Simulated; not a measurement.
# Bands of 1T-SrBr₂ monolayer along high-symmetry lines in an electric field

1T-SrBr₂ monolayer; a = 4.530 Å in the plane. A PBE calculation by the program (a plane-wave cutoff of 420 eV and 12 × 12 × 1 k-points). The field stands at right angles to the layer. Each panel has its zero at its own valence-band top.

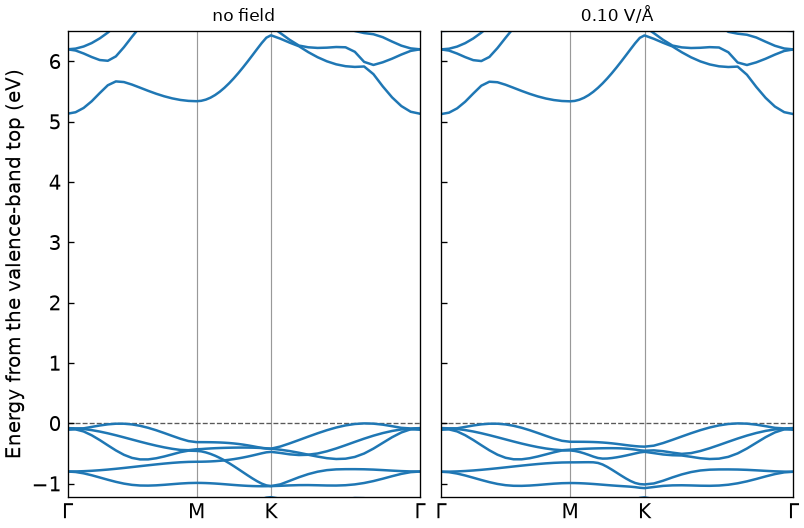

| field | gap on the path (eV) | smallest vertical gap (eV) | valence top | conduction bottom |
| --- | --- | --- | --- | --- |
| no field | 5.13 | 5.21 | between Γ and K (about 38 % of the way from Γ) | Γ |
| 0.10 V/Å | 5.13 | 5.20 | between Γ and K (about 38 % of the way from Γ) | Γ |

The gap on this path changes by less than 0.01 eV. Gaps from PBE tend to fall short of measured ones, often by a third or more. Spin–orbit coupling isn't included.

Run times and hardware (PBE-D3(BJ), SrBr2, 3 atoms, k-mesh 12×12×1, cutoff 420 eV), all on 2 threads of Arm Neoverse V2, shared host:

| run | wall time |
| --- | --- |
| SCF, bands and DOS | 12 s |
| SCF and bands | 12 s |
